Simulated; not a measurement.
# Calculations on AlH4O3F

**1. Relaxation**

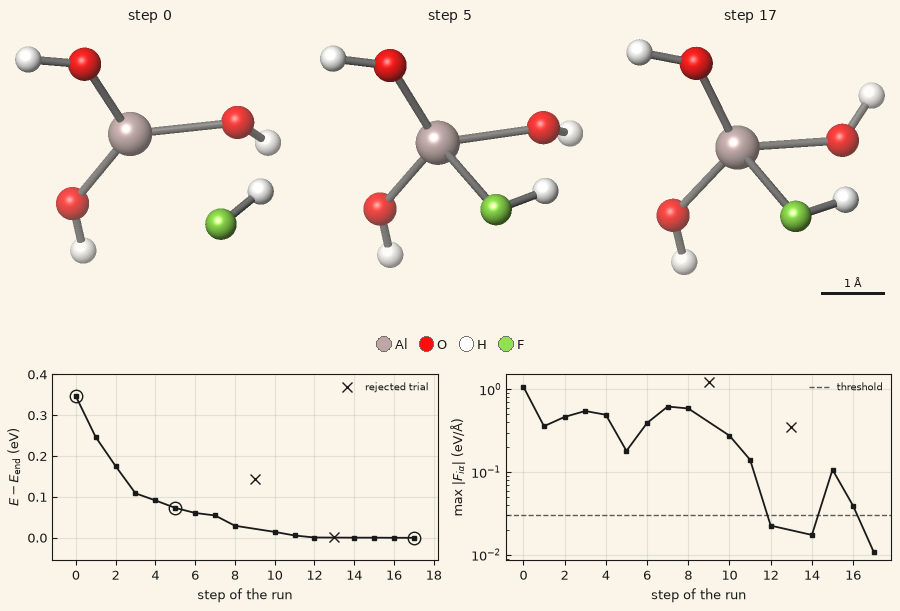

Frames of a relaxation of AlH4O3F, marked on the history of the run. A ball-and-stick model, seen from a free direction.

The run was meant to prepare an end point of a later path (reaction) calculation, from a guessed geometry; whether the relaxed structure still is that end point isn't judged here.

All numbers below come from RHF/def2-SVP. Settings: no spin polarisation; force threshold 0.03 eV/Å; at most 50 steps.

Q: Describe the path.

A: The atom that moves furthest after the best rigid fit is an H atom (0.83 Å). By element the largest moves are H 0.83 Å, F 0.58 Å, O 0.32 Å, Al 0.31 Å. Some distances before and after: Al–F 2.883 → 2.045 Å, Al–H 2.804 → 2.183 Å, F–H 0.913 → 0.934 Å, Al–O 1.676 → 1.688 Å. New bonds form, among them: Al–F (2.88 → 2.04 Å). Bond angles that change, for instance: Al–O–H 136.2° → 131.5°, Al–O–H 125.2° → 129.4°. Among other motions, groups turn about Al–O by about 105°. The energy falls by 0.347 eV in 15 accepted moves (17 points after the start). Largest force component: 1.1 eV/Å at the start, 0.011 eV/Å at the end. The line search rejected the trial steps at points 9, 13 of the run, counted from 0. The forces were under the threshold at step 12 (counted from 0), but the run went on from there. The run took 36 s on 1 thread of Arm Neoverse V1, on a shared host, peak memory 0.17 GiB. From step 0 to 5: the F atom moves most (0.57 Å), energy −0.274 eV. From step 5 to 17: an H atom moves most (0.68 Å), energy −0.073 eV.

```csv
step,"E − E(0), eV","largest force component, eV/Å",note
0,0.0000,1.0775,
1,-0.1002,0.3595,
2,-0.1712,0.4659,
3,-0.2379,0.5489,
4,-0.2552,0.4946,
5,-0.2736,0.1809,
6,-0.2860,0.3932,
7,-0.2921,0.6215,
8,-0.3173,0.5896,
9,-0.2036,1.2303,rejected
10,-0.3324,0.2764,
11,-0.3411,0.1414,
12,-0.3461,0.0226,
13,-0.3447,0.3522,rejected
14,-0.3465,0.0174,
15,-0.3465,0.1073,
16,-0.3468,0.0392,
17,-0.3469,0.0109,
```

Limits of the set-up: the start holds two separate molecules, 2.2 Å apart at their closest, whose relative position is a soft coordinate and is computed without a dispersion correction; Hartree-Fock leaves out electron correlation.

**2. Relaxation**

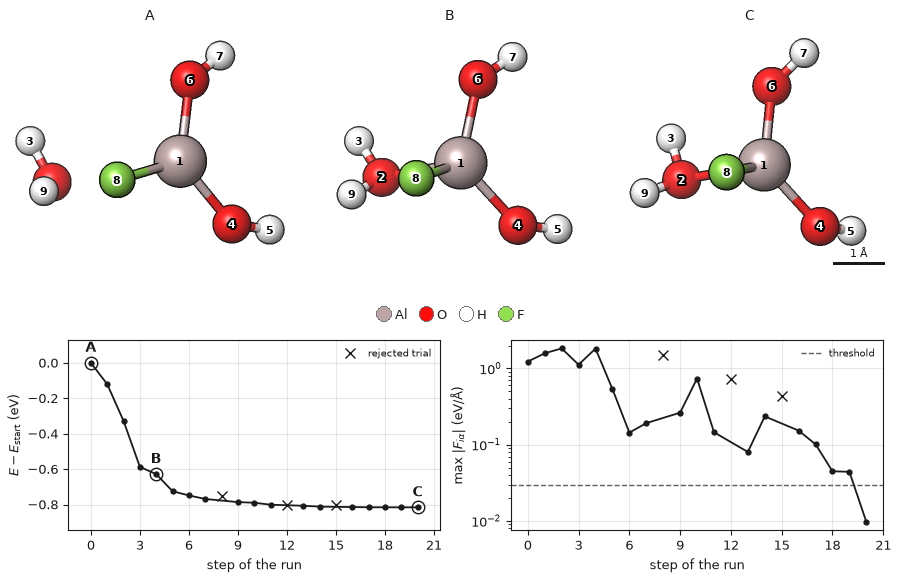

Frames of a relaxation of AlH4O3F, marked on the history of the run. A ball-and-stick model, seen face on.

The run was meant to prepare an end point of a later path (reaction) calculation, from a guessed geometry; whether the relaxed structure still is that end point isn't judged here.

The calculation used RHF/def2-SVP. (no spin polarisation; force threshold 0.03 eV/Å; at most 50 steps)

### What happens along the run?

H3 moves most after the best rigid fit: 0.82 Å. Largest moves by element: H 0.82 Å, O 0.66 Å, F 0.41 Å, Al 0.35 Å. Among the contacts that change: Al1–O2 2.964 → 1.967 Å, Al1–O6 1.673 → 1.709 Å, O2–H9 0.973 → 0.951 Å, Al1–O4 1.670 → 1.692 Å. New bonds form, among them: Al1–O2 (2.96 → 1.97 Å). Bond angles that change, for instance: Al1–O4–H5 136.4° → 130.4°, O4–Al1–O6 127.4° → 122.3°, H3–O2–H9 104.9° → 108.8°. Among other motions, groups turn about Al1–O6 by about 85°. After 17 accepted moves (20 points after the start) the energy has fallen by 0.816 eV. Largest force component: 1.2 eV/Å at the start, 0.0097 eV/Å at the end. The line search rejected the trial steps at points 8, 12, 15 of the run, counted from 0. From step 0 to 4: O2 moves most (0.66 Å), energy −0.628 eV. From step 4 to 20: O6 moves most (0.37 Å), energy −0.188 eV.

```csv
step,"E − E(0), eV","largest force component, eV/Å",note
0,0.0000,1.2315,
1,-0.1204,1.5822,
2,-0.3281,1.8320,
3,-0.5875,1.1212,
4,-0.6284,1.8217,
5,-0.7250,0.5375,
6,-0.7487,0.1441,
7,-0.7686,0.1918,
8,-0.7493,1.4881,rejected
9,-0.7864,0.2633,
10,-0.7900,0.7385,
11,-0.8011,0.1457,
12,-0.8002,0.7266,rejected
13,-0.8070,0.0803,
14,-0.8118,0.2353,
15,-0.8017,0.4349,rejected
16,-0.8143,0.1531,
17,-0.8155,0.1013,
18,-0.8158,0.0448,
19,-0.8159,0.0441,
20,-0.8160,0.0097,
```

Limits of the set-up: Hartree-Fock leaves out electron correlation.

**3. Path**

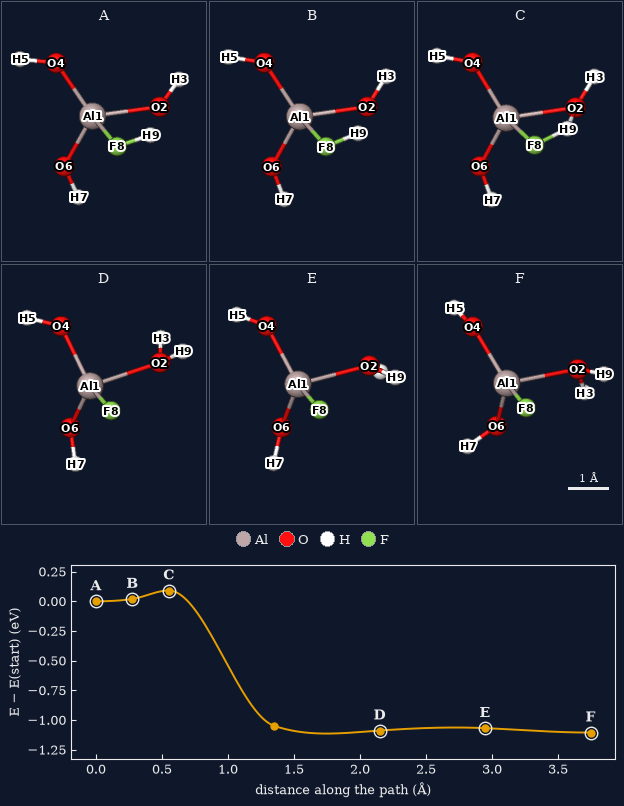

NEB run on AlH4O3F. Images are numbered from 0 (start) to 6 (end). Frames A to F are images 0, 1, 2, 4, 5, 6. The picture is a ball-and-stick view, seen at a tilt.

Method: RHF/def2-SVP. Settings: 5 movable images; climbing image; force threshold 0.03 eV/Å; iteration limit 60; starting path through a guess of the saddle point.

What happens along the path, and what is the barrier?

Answer. The path has more than one stage, and so few images may leave a stage unresolved. Breaking: F8–H9 (0.93 → 1.06 at the top → 2.61 Å). Forming: O2–H9 (1.75 → 1.31 at the top → 0.95 Å). The energy climbs by 0.09 eV to image 2 and then falls by 1.20 eV, so the end point sits at −1.11 eV. The band converged in 29 iterations. The largest component of the band force went from 19 to 0.02 eV/Å. The climbing image converged on the top of the path. Its vibrational analysis gives one imaginary mode (851i cm⁻¹), as a transition state must have.

Limits of the set-up: Hartree-Fock leaves out electron correlation.
